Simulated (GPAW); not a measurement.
# Ti K ELNES/XANES of TiPd3 (Pm-3m) from DFT

Aim: the near-edge shape at the Ti K edge of TiPd3 (Pm-3m), and what the core hole does to it.

Main program and level: GPAW 26.7.0; X-ray absorption from dipole matrix elements to empty bands, plane-wave PAW LDA.

## Step 1: The starting structure

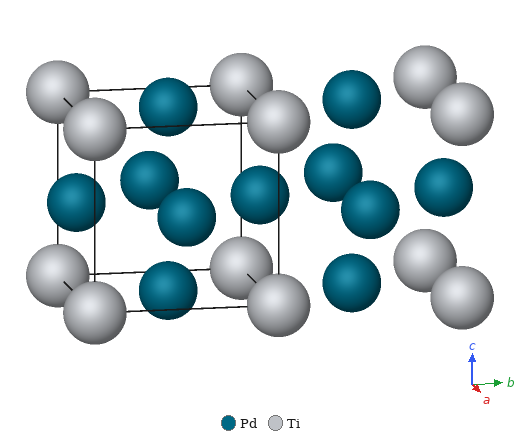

The starting structure, seen slightly off an axis (palladium blue, titanium light grey). 1×2×1 cells are drawn. Some periodic images of atoms are drawn too.

As a file:

```xyz
4
Lattice="3.8200 0.0000 0.0000 0.0000 3.8200 0.0000 0.0000 0.0000 3.8200" Properties=species:S:1:pos:R:3 pbc="T T T"
Pd    1.9100    1.9100    0.0000
Pd    1.9100    0.0000    1.9100
Pd    0.0000    1.9100    1.9100
Ti    0.0000    0.0000    0.0000
```

## Step 2: Ground state of the crystal

The ground state comes first: it tells whether the system has a gap, which decides how the excited electron is treated.

scf.py reads:

```python
import numpy as np
from ase import Atoms
from ase.parallel import parprint, paropen
from gpaw import GPAW, PW, FermiDirac, Mixer, MixerDif, setup_paths
from gpaw.test import gen
setup_paths.insert(0, '.')
gen('Ti', name='nch1s', xcname='LDA', corehole=(1, 0, 0), write_xml=True)
from gpaw.mpi import world
world.barrier()

atoms = Atoms('Pd3Ti',
    cell=[[3.82, 0, 0],
     [0, 3.82, 0],
     [0, 0, 3.82]],
    scaled_positions=[[0.5, 0.5, 0],
     [0.5, 0, 0.5],
     [0, 0.5, 0.5],
     [0, 0, 0]],
    pbc=True)
atoms.calc = calc = GPAW(legacy_gpaw=True, mode=PW(430, force_complex_dtype=True), xc='LDA', setups={3: 'nch1s'},
    kpts={'size': (7, 7, 7), 'gamma': True}, occupations=FermiDirac(0.05),
    charge=0, mixer=Mixer(0.1, 5, 50), maxiter=150,
    convergence={'density': 0.0001, 'eigenstates': 1e-6}, txt='scf.txt')
energy = atoms.get_potential_energy() + calc.get_reference_energy()
ef = calc.get_fermi_level()
out = dict(energy=energy, fermi=ef, forces=atoms.get_forces().tolist())
parprint(f'all-electron energy {energy:.4f} eV, Fermi level {ef:.4f} eV')
ev = np.array([[calc.get_eigenvalues(k, s) for k in range(len(calc.get_ibz_k_points()))] for s in range(calc.get_number_of_spins())])
out['homo'], out['lumo'], out['counts'] = ev[ev < ef].max(), ev[ev > ef].min(), sorted(set((ev < ef).sum((0, 2)).tolist()))
out['filled'] = (ev[:, 0] < ef).sum(1).tolist()
import json
with paropen('out.json', 'w') as f:
    json.dump(out, f)
```

Run with:

```console
$ OMP_NUM_THREADS=1 mpirun -n 4 gpaw python scf.py
```

Numbers of over 12 decimals in the logs are rounded to 6 here.

The program printed:

```text
Input parameters:
  convergence: {density: 0.0001,
                eigenstates: 1e-06}
  kpts: {gamma: True,
         size: (7, 7, 7)}
  maxiter: 150
  mixer: {backend: pulay,
          beta: 0.1,
          method: separate,
          nmaxold: 5,
          weight: 50}
  mode: {ecut: 430.0,
         force_complex_dtype: True,
         name: pw}
  occupations: {fixmagmom: False,
                name: fermi-dirac,
                width: 0.05}
  setups: {3: nch1s}

Initialize ...

[... PAW data sets ...]

Reference energy: -434468.183346  # eV

Spin-paired calculation

[... convergence settings ...]
Symmetries present (total): 48
  [... symmetry matrices ...]

343 k-points: 7 x 7 x 7 Monkhorst-Pack grid
20 k-points in the irreducible part of the Brillouin zone
       k-points in crystal coordinates                weights
   0:     0.00000000    0.00000000    0.00000000          1/343
   1:     0.14285714    0.00000000    0.00000000          6/343
   2:     0.14285714    0.14285714    0.00000000         12/343
   3:     0.14285714    0.14285714    0.14285714          8/343
   4:     0.28571429    0.00000000    0.00000000          6/343
   5:     0.28571429    0.14285714    0.00000000         24/343
   6:     0.28571429    0.14285714    0.14285714         24/343
   7:     0.28571429    0.28571429    0.00000000         12/343
   8:     0.28571429    0.28571429    0.14285714         24/343
   9:     0.28571429    0.28571429    0.28571429          8/343
          ...
  19:     0.42857143    0.42857143    0.42857143          8/343

Wave functions: Plane wave expansion
  Cutoff energy: 430.000 eV
  Number of coefficients (min, max): 1106, 1145
  Pulay-stress correction: 0.000000 eV/Ang^3 (de/decut=0.000000)
  Using FFTW library
  Wavefunction extrapolation:
    Improved wavefunction reuse through dual PAW basis

Occupation numbers: Fermi-Dirac:
  width: 0.0500  # eV

Eigensolver
   Davidson(niter=2)

Densities:
  Coarse grid: 20*20*20 grid
  Fine grid: 40*40*40 grid
  Total Charge: 0.000000

Density mixing:
  Method: separate
  Backend: pulay
  Linear mixing parameter: 0.1
  old densities: 5
  Width of damping distribution: 1.1
  Damping of long wavelength oscillations: 50

[... Hamiltonian set-up ...]
Number of atoms: 4
Number of atomic orbitals: 49
Number of bands in calculation: 40
Number of valence electrons: 60
Bands to converge: occupied

... initialized

Initializing position-dependent things.

Density initialized from atomic densities
Creating initial wave functions:
  40 bands from LCAO basis set

Positions:
   0 Pd     1.910000    1.910000    0.000000    ( 0.0000,  0.0000,  0.0000)
   1 Pd     1.910000    0.000000    1.910000    ( 0.0000,  0.0000,  0.0000)
   2 Pd     0.000000    1.910000    1.910000    ( 0.0000,  0.0000,  0.0000)
   3 Ti     0.000000    0.000000    0.000000    ( 0.0000,  0.0000,  0.0000)

Unit cell:
           periodic     x           y           z      points  spacing
  1. axis:    yes    3.820000    0.000000    0.000000    20     0.1910
  2. axis:    yes    0.000000    3.820000    0.000000    20     0.1910
  3. axis:    yes    0.000000    0.000000    3.820000    20     0.1910

  Lengths:   3.820000   3.820000   3.820000
  Angles:   90.000000  90.000000  90.000000

Effective grid spacing dv^(1/3) = 0.1910

iter:   1   -36.694120
iter:   2   -29.231408   -0.65  -1.00
iter:   3   -27.107047   -1.52  -1.34
iter:   4   -27.616143   -0.66  -1.47
iter:   5   -26.733361   -1.33  -1.42
iter:   6   -26.694384   -2.97  -1.85
iter:   7   -25.880839   -2.15  -1.85
iter:   8   -25.871651   -3.24  -2.31
iter:   9   -25.845641   -3.63  -2.42
iter:  10   -25.830896   -3.48  -2.61
iter:  11   -25.829079c  -3.79  -2.97
iter:  12   -25.829063c  -5.19  -3.74
iter:  13   -25.829060c  -5.58  -3.78
iter:  14   -25.829061c  -5.66  -3.86
iter:  15   -25.829051c  -5.89  -3.89
iter:  16   -25.829051c  -6.92c -4.51c

Converged after 16 iterations.

Dipole moment: (-0.000000, -0.000000, -0.000000) |e|*Ang

Energy contributions relative to reference atoms: (reference = -434468.183346)

Kinetic:         +3.893236
Potential:      -17.164369
External:        +0.000000
XC:             -12.161900
Entropy (-ST):   -0.011454
Local:           -0.390291
SIC:             +0.000000
--------------------------
Free energy:    -25.834778
Extrapolated:   -25.829051

Showing only first 2 kpts
 Kpt  Band  Eigenvalues  Occupancy
  0    28     10.68213    1.99999
  0    29     12.48890    0.00000
  0    30     12.48890    0.00000
  0    31     13.19166    0.00000

  1    28     10.68300    1.99999
  1    29     12.05522    0.00000
  1    30     12.36288    0.00000
  1    31     12.43583    0.00000

Fermi level: 11.29209

No gap
No difference between direct/indirect transitions

Forces in eV/Ang:
  0 Pd    0.00000    0.00000    0.00000
  1 Pd    0.00000    0.00000    0.00000
  2 Pd    0.00000   -0.00000    0.00000
  3 Ti   -0.00000   -0.00000   -0.00000
Scalar-relativistic atomic LDA calculation for Ti (Titanium, Z=22)
Core hole in 1s state (1s occupation: 2.0)
600 radial gridpoints.
|------------------------------------------------|
|------------------------------------------------|
[... the atom generator's iteration count ...]

Energy contributions:
-------------------------
Kinetic:     +858.169401
XC:           -40.035523
Potential:  -1669.760805
-------------------------
Total:       -851.626927

state      eigenvalue         ekin         rmax
-----------------------------------------------
1s^2.0 :  -178.412898   235.142209        0.046
2s^2.0 :   -19.674824    40.676506        0.270
2p^6.0 :   -16.315972    39.591103        0.219
3s^2.0 :    -2.287902     8.427789        0.869
3p^6.0 :    -1.425558     7.161594        0.900
3d^2.0 :    -0.164024     3.704740        0.977
4s^2.0 :    -0.168799     0.875365        2.882
4p^0.0 :    -0.056429     0.465286        3.811
-----------------------------------------------
(units: Bohr and Hartree)

Generating PAW setup
Kinetic energy of the core from tauc = 793.509929
Cutoffs:
rc(s)=2.400
rc(p)=2.000
rc(d)=2.000
rc(vbar)=1.800
rc(comp)=2.300
rc(nct)=2.400

Kinetic energy of the core states: 789.184048
Charge: 0.0
Core electrons: 10.0
Valence electrons: 12.0
Pseudo-core charge: 0.000001
Shape function alpha=1.890
Pseudo-electron charge 6.382666
state    eigenvalue         norm
--------------------------------
3s(2) :    -2.287902     0.302066
4s(2) :    -0.168799     0.990650
3p(6) :    -1.425558     0.436626
4p(0) :    -0.056429     0.981035
3d(2) :    -0.164024     0.588737
*d    :     0.835976
--------------------------------

Diagonalizing with gridspacing h=0.050

state   all-electron     PAW
-------------------------------
3s:      -2.287902    -2.288205
3p:      -1.425558    -1.426242
3d:      -0.164024    -0.164519
*f:                    0.065395
-------------------------------
all-electron energy -434494.0124 eV, Fermi level 11.2921 eV
```

Run time: 8 s. Hardware: 4 MPI ranks of AMD EPYC 7R43, shared host; peak memory 0.19 GiB.

The mesh shows no gap, so the system is treated as a metal and the core electron is put at the Fermi level (neutral cell).

## Step 3: Spectrum without a core hole, Ti atom 4

Without a hole the spectrum is the empty density of states of the right symmetry on the absorber, weighted by matrix elements. It needs only the small cell and serves as the baseline. The data set with a hole of occupation 0 only carries the core orbital.

The absorber has 12 Pd at 2.70 Å (cuboctahedral, site symmetry m-3m).

xas.py reads:

```python
import numpy as np
from ase import Atoms
from ase.parallel import parprint, paropen
from gpaw import GPAW, PW, FermiDirac, Mixer, MixerDif, setup_paths
from gpaw.test import gen
setup_paths.insert(0, '.')
gen('Ti', name='nch1s', xcname='LDA', corehole=(1, 0, 0), write_xml=True)
from gpaw.mpi import world
world.barrier()

atoms = Atoms('Pd3Ti',
    cell=[[3.82, 0, 0],
     [0, 3.82, 0],
     [0, 0, 3.82]],
    scaled_positions=[[0.5, 0.5, 0],
     [0.5, 0, 0.5],
     [0, 0.5, 0.5],
     [0, 0, 0]],
    pbc=True)
atoms.calc = calc = GPAW(legacy_gpaw=True, mode=PW(430, force_complex_dtype=True), xc='LDA', setups={3: 'nch1s'},
    kpts={'size': (9, 9, 9), 'gamma': True}, occupations=FermiDirac(0.1),
    charge=0, mixer=Mixer(0.1, 5, 50), maxiter=150,
    convergence={'density': 0.0001, 'eigenstates': 1e-6}, txt='scf.txt')
energy = atoms.get_potential_energy() + calc.get_reference_energy()
ef = calc.get_fermi_level()
out = dict(energy=energy, fermi=ef, forces=atoms.get_forces().tolist())
parprint(f'all-electron energy {energy:.4f} eV, Fermi level {ef:.4f} eV')
ev = np.array([[calc.get_eigenvalues(k, s) for k in range(len(calc.get_ibz_k_points()))] for s in range(calc.get_number_of_spins())])
out['homo'], out['lumo'], out['counts'] = ev[ev < ef].max(), ev[ev > ef].min(), sorted(set((ev < ef).sum((0, 2)).tolist()))
out['filled'] = (ev[:, 0] < ef).sum(1).tolist()

from ase.units import Ha
from gpaw.xas import dipole_matrix_elements
nb = int(calc.get_number_of_electrons() / 2) + 56
top = nb
nscf = calc.fixed_density(kpts={'size': (7, 7, 7), 'gamma': True},
    convergence={'eigenstates': 1.0}, txt='nscf.txt')
nscf.diagonalize_full_hamiltonian(nbands=nb)
cell = atoms.cell.array
ops = [cell.T @ U.T @ np.linalg.inv(cell.T) for U in nscf.wfs.kd.symmetry.op_scc]
E = np.arange(-25, 34, 0.1)
fwhm = np.interp(E, [4, 25], [0.94, 3.5])
Y, X, zero, highest = 0, 0, 1e9, 1e9
for spin in range(nscf.get_number_of_spins()):
    wfs = nscf.wfs
    mine = wfs.bd.get_slice()  # this rank's bands
    A = dipole_matrix_elements(wfs.setups[3])
    eps = np.zeros((wfs.kd.nibzkpts, nb))
    d = np.zeros((3, A.shape[1], wfs.kd.nibzkpts, nb), complex)
    for kpt in wfs.kpt_u:
        if kpt.s == spin and 3 in kpt.P_ani:
            eps[kpt.k, mine] = kpt.eps_n * Ha
            d[:, :, kpt.k, mine] = (kpt.weight * wfs.nspins / 2) ** 0.5 * np.inner(A, kpt.P_ani[3])
    world.sum(eps)
    world.sum(d)
    T = np.einsum('amkn,bmkn->abkn', d, d.conj()).real
    T = sum(np.einsum('ai,ijkn,bj->abkn', R, T, R) for R in ops) / len(ops)
    empty = eps > ef
    zero, highest = min(zero, eps[empty].min()), min(highest, eps[:, top - 1].min())
    lines = [(eps, T, empty)] if spin == 0 else lines + [(eps, T, empty)]
for eps, T, empty in lines:
    f = np.einsum('aakn->akn', T).reshape(3, -1)
    x = eps.ravel() - zero
    w = np.interp(x, E, fwhm) / 2.35482
    g = np.exp(-0.5 * ((E[:, None] - x) / w) ** 2) / (w * (2 * np.pi) ** 0.5)
    Y = Y + (f * empty.ravel()) @ g.T
    X = X + (f * ~empty.ravel()) @ g.T
out.update(E=E.round(2).tolist(), xas=Y.tolist(), xes=X.tolist(), zero=zero, valid=highest - zero, nk=len(eps), nb=nb)
for i in range(0, len(E), 10):
    parprint(f'{E[i]:7.2f}', *(f'{v:10.3e}' for v in Y[:, i]))
import json
with paropen('out.json', 'w') as f:
    json.dump(out, f)
```

Run with:

```console
$ OMP_NUM_THREADS=1 mpirun -n 4 gpaw python xas.py
```

The program printed:

```text
Input parameters:
  convergence: {density: 0.0001,
                eigenstates: 1e-06}
  kpts: {gamma: True,
         size: (9, 9, 9)}
  maxiter: 150
  mixer: {backend: pulay,
          beta: 0.1,
          method: separate,
          nmaxold: 5,
          weight: 50}
  mode: {ecut: 430.0,
         force_complex_dtype: True,
         name: pw}
  occupations: {fixmagmom: False,
                name: fermi-dirac,
[...]
*d    :     0.835976
--------------------------------

Diagonalizing with gridspacing h=0.050

state   all-electron     PAW
-------------------------------
3s:      -2.287902    -2.288205
3p:      -1.425558    -1.426242
3d:      -0.164024    -0.164519
*f:                    0.065395
-------------------------------
all-electron energy -434494.0102 eV, Fermi level 11.1700 eV
[...]
32.00  3.953e-07  3.953e-07  3.953e-07
  33.00  3.969e-07  3.969e-07  3.969e-07
[key lines of the parts left out:]
Converged after 15 iterations.
Dipole moment: (0.000000, -0.000000, -0.000000) |e|*Ang
Free energy:    -25.849665
Fermi level: 11.17004
```

Wall time 19 s (4 MPI ranks); peak memory 0.37 GiB; 76 s of CPU time.

The Ti K spectrum, Ti atom 4, no core hole (energy from the lowest empty level; intensity scaled to a mean of 1 over the first 20 eV):

```tsv
E (eV)	intensity
-2.0	0.00
-0.5	0.05
1.0	0.89
2.5	0.57
4.0	0.84
5.5	0.73
7.0	0.43
8.5	0.68
10.0	0.84
11.5	1.16
13.0	1.60
14.5	1.76
16.0	1.43
17.5	1.07
19.0	0.98
20.5	1.29
22.0	1.24
23.5	0.85
25.0	0.67
26.5	0.73
28.0	0.73
29.5	0.72
31.0	0.76
```

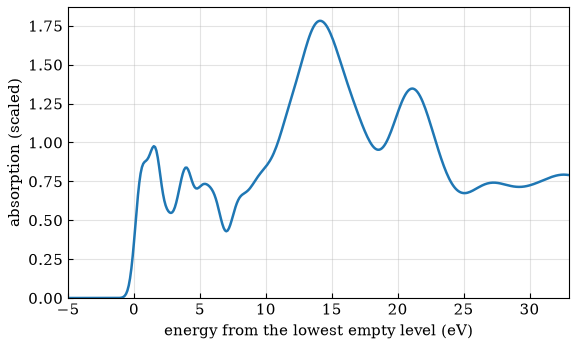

The Ti K edge, Ti atom 4, no core hole: main maxima at 1.5, 14.1 and 21.1 eV.

Main maxima below 30 eV (height): 1.5 eV (0.98), 4.0 eV (0.84), 14.1 eV (1.78) and 21.1 eV (1.35). A K edge sees empty p states, which here mix into the lowest empty bands, so that weight starts at the zero.

The same matrix elements for filled bands give the Ti K emission of Ti atom 4 (ground-state approximation; energy from the lowest empty level, largest value 1):

```tsv
E (eV)	emission
-24.0	0.00
-22.5	0.00
-21.0	0.00
-19.5	0.00
-18.0	0.00
-16.5	0.00
-15.0	0.00
-13.5	0.00
-12.0	0.00
-10.5	0.00
-9.0	0.00
-7.5	0.05
-6.0	0.64
-4.5	0.93
-3.0	0.62
-1.5	0.23
0.0	0.06
1.5	0.00
3.0	0.00
```

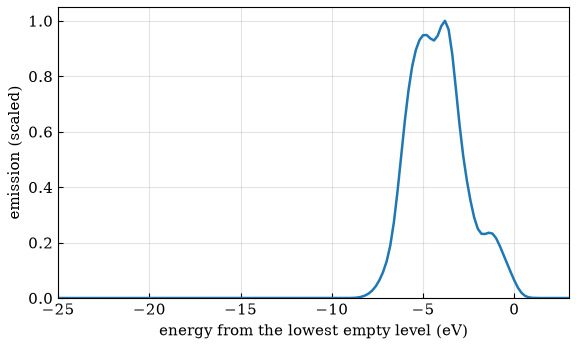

X-ray emission from the filled bands.

Emission maxima: -3.8 eV (1.00).

## Step 4: Reference energy of the supercell

The photon energy needs a difference of total energies, so the cell and mesh of the coming hole run are first run without a hole.

Edit scf.py of step 2 so:

```diff
@@ -10,13 +10,17 @@
 
-atoms = Atoms('Pd3Ti',
-    cell=[[3.82, 0, 0],
-     [0, 3.82, 0],
-     [0, 0, 3.82]],
-    scaled_positions=[[0.5, 0.5, 0],
-     [0.5, 0, 0.5],
-     [0, 0.5, 0.5],
-     [0, 0, 0]],
+atoms = Atoms('Pd6Ti2',
+    cell=[[3.82, 0, 3.82],
+     [0, 3.82, 3.82],
+     [-3.82, 0, 3.82]],
+    scaled_positions=[[0, 0.5, 0.5],
+     [0.5, 0.5, 0],
+     [0.5, 0, 0],
+     [0, 0, 0.5],
+     [0, 0.5, 0],
+     [0.5, 0.5, 0.5],
+     [0, 0, 0],
+     [0.5, 0, 0.5]],
     pbc=True)
-atoms.calc = calc = GPAW(legacy_gpaw=True, mode=PW(430, force_complex_dtype=True), xc='LDA', setups={3: 'nch1s'},
-    kpts={'size': (7, 7, 7), 'gamma': True}, occupations=FermiDirac(0.05),
+atoms.calc = calc = GPAW(legacy_gpaw=True, mode=PW(430, force_complex_dtype=True), xc='LDA', setups={6: 'nch1s'},
+    kpts={'size': (7, 7, 7), 'gamma': True}, occupations=FermiDirac(0.1),
     charge=0, mixer=Mixer(0.1, 5, 50), maxiter=150,
```

Run with:

```console
$ OMP_NUM_THREADS=1 mpirun -n 4 gpaw python scf.py
```

The program printed:

```text
Input parameters:
  convergence: {density: 0.0001,
                eigenstates: 1e-06}
  kpts: {gamma: True,
         size: (7, 7, 7)}
  maxiter: 150
  mixer: {backend: pulay,
          beta: 0.1,
          method: separate,
          nmaxold: 5,
          weight: 50}
  mode: {ecut: 430.0,
         force_complex_dtype: True,
         name: pw}
  occupations: {fixmagmom: False,
                name: fermi-dirac,
[...]
4s(2) :    -0.168799     0.990650
3p(6) :    -1.425558     0.436626
4p(0) :    -0.056429     0.981035
3d(2) :    -0.164024     0.588737
*d    :     0.835976
--------------------------------

Diagonalizing with gridspacing h=0.050

state   all-electron     PAW
-------------------------------
3s:      -2.287902    -2.288205
3p:      -1.425558    -1.426242
3d:      -0.164024    -0.164519
*f:                    0.065395
-------------------------------
all-electron energy -868988.0165 eV, Fermi level 11.1847 eV
[key lines of the parts left out:]
Converged after 15 iterations.
Dipole moment: (-0.000000, -0.000000, 0.000000) |e|*Ang
Free energy:    -51.699647
Fermi level: 11.18471
```

Elapsed: 26 s, on 4 MPI ranks; peak memory 0.26 GiB.

Reference energy: -868988.017 eV with the cores included.

(Continued in part 2 of 3.)

[Banner, clock and machine lines of the logs are left out without a mark of their own.]

[Logs are printed without paths, hosts, clocks, repeated set-up lines and the standing remarks that a program may print on its own settings, such as how far it seeks lower states.]

[Hosts, paths, dates, database ids (printed as entryN), source tags and the programs' standing remarks are cut or masked in the printed files.]

[Lists of maxima count a maximum above −3 eV only where it reaches 4 % of the highest in the window and stands out from its surroundings by 2 % of it (1.5 % where it reaches 55 %); shoulders and weaker maxima are passed over, and of the rest the first, up to two pre-edge ones and the few strongest are named.]
